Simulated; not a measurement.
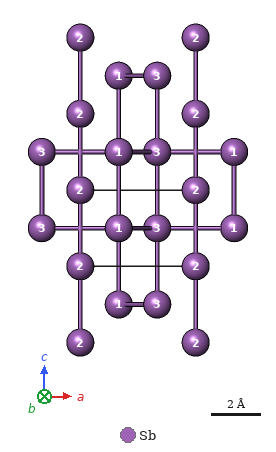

Starting structure of solid Sb (built on the Hg_191 type). The picture is a ball-and-stick view of the cell of the calculation, repeated 1 × 1 × 2 with one cell outlined, seen along the b axis.

Case: Hg type (P6/mmm, No. 191).

All numbers below come from DFT PBE, scalar-relativistic, plane waves, PAW.

The input:
```yaml
crystal:
  lattice:
    - [5.516708034, 0.0, 0.0]
    - [-2.758354017, 4.7776093027, 0.0]
    - [0.0, 0.0, 3.1565519705]
  atoms:
    - { symbol: Sb, position: [0.3333333333, 0.6666666667, 0.5] }
    - { symbol: Sb, position: [0.0, 0.0, 0.0] }
    - { symbol: Sb, position: [0.6666666667, 0.3333333333, 0.5] }
basis:
  ecutwfc: 420
kpoints:
  mp_grid: { grid: [12, 12, 14] }
hamiltonian:
  xc: pbe
scf:
  occupations: { method: gaussian, width: 0.1 }
output:
  forces: true
  stress: true
  eigenvalues: true
relax:
  adjacent_minimum: "off"
  f_tol: 0.01
  max_steps: 80
  cell: { stress_tol: 0.05 }
```

Q: Where does the relaxation end?

A: The atoms keep their places relative to the cell (all moves are under 0.005 Å). Cell: a = b 5.517 → 5.432 Å (−1.5 %), c 3.157 → 3.232 Å (+2.4 %). Volume −0.7 %. Among the contacts that change: Sb1–Sb1 3.157 → 3.232 Å, Sb1–Sb3 3.185 → 3.136 Å. The space group stays P6/mmm (No. 191). The energy falls by 5.3 meV per atom in 4 accepted moves (5 points after the start). All forces vanish by symmetry, so only the cell relaxes. The pressure goes from −0.34 to −0.03 GPa. The SCF was repeated once at an unchanged geometry on a basis and grid sized afresh for the cell, which shifted the energy by 0.1 meV per atom at most. The run took roughly 80 core-seconds on a shared host.

Final geometry:

```xyz
3
Lattice="5.4320 0.0000 0.0000 -2.7160 4.7043 0.0000 0.0000 0.0000 3.2323" Properties=species:S:1:pos:R:3 pbc="T T T"
Sb    0.0000    3.1362    1.6162
Sb    2.7160    4.7043    3.2323
Sb    2.7160    1.5681    1.6162
```

The end point in the same view:

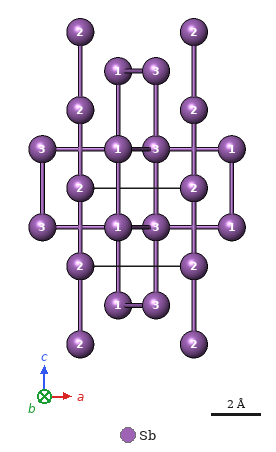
